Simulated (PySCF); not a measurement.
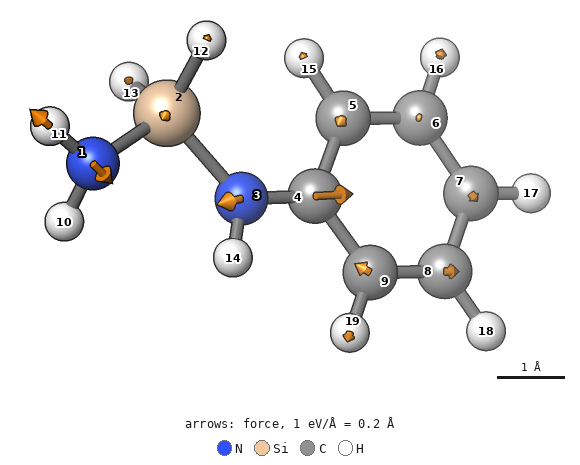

Starting geometry of C6H10N2Si with the computed forces as orange arrows. Style: ball-and-stick. Shown at a tilt.

The start comes from GFN2-xTB. Its atoms were then displaced at random by about 0.01 Å.

Level of theory: PySCF 2.14.0, density-fitted response routines, PBE0-D3(BJ)/def2-SVP geometry optimisation, gas phase. 

### What follows when this structure is relaxed?

It isn't relaxed: the largest force vector, on C4, is 3.62 eV/Å. The final displacements have little in common with the starting forces (cosine between the two patterns 0.07). Over 12 geometry steps the energy falls by 30.7 kJ/mol. H10 moves most after the best rigid fit: 0.57 Å. By element the largest moves are H 0.57 Å, N 0.29 Å, C 0.13 Å, Si 0.10 Å. Near-neighbour distances that change, for instance: N3–C4 1.322 → 1.385 Å, N1–H11 0.970 → 1.012 Å, C8–C9 1.361 → 1.390 Å, Si2–H12 1.470 → 1.496 Å. Bond angles that change, for instance: Si2–N1–H10 116.8° → 121.5°, H12–Si2–H13 112.3° → 108.2°, N1–Si2–N3 103.0° → 105.9°. Among other motions, torsion angles change about N1–Si2 by about 25°.

The PBE0-D3(BJ)/def2-SVP geometry optimisation behind this (19 atoms in its input) needed 3.5 min on one thread of Arm Neoverse V1, with a peak memory of 0.76 GiB. The host was shared with other jobs, which can slow a run.
